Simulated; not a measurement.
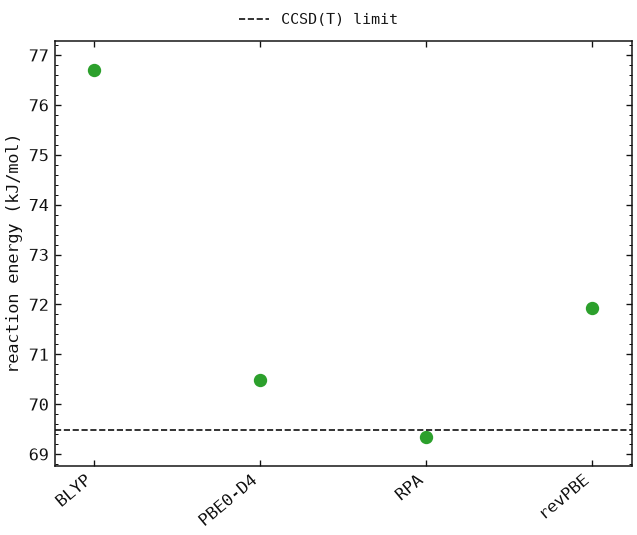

Electronic reaction energy of HfN₃H₇O ([NH2][Hf]([NH2])([NH2])[OH]) + NH₃ (N) → HfN₄H₈ ([NH2][Hf]([NH2])([NH2])[NH2]) + H₂O (O) (SMILES in brackets) at several levels (functionals in def2-TZVPP unless a basis is named), isolated molecules at PBE0-D4 triple-zeta geometries, minima by their frequencies, no zero-point or thermal terms. The line is frozen-core CCSD(T) at the basis limit (MP2 extrapolated from triple and quadruple zeta, plus CCSD(T) less MP2 in a smaller set). RPA holds a correlation term that converges slowly with the basis, so part of the distance to the limit is basis error. No dispersion term is added to BLYP and revPBE. Core potentials past Kr.

What range do the values span, the line included?

Answer. From 69.3 kJ/mol (RPA) to 76.7 kJ/mol (BLYP).

Give the values.

Answer.
| level | kJ/mol | less CCSD(T) limit |
| --- | --- | --- |
| BLYP | 76.7 | 7.2 |
| PBE0-D4 | 70.5 | 1.0 |
| RPA | 69.3 | −0.1 |
| revPBE | 71.9 | 2.4 |
| CCSD(T) limit | 69.5 | 0.0 |

Known limits of this run: outer-core shells are correlated without core-valence functions, which makes the correlated values less sure; spin-orbit coupling is left out, and with Hf it can shift these values.
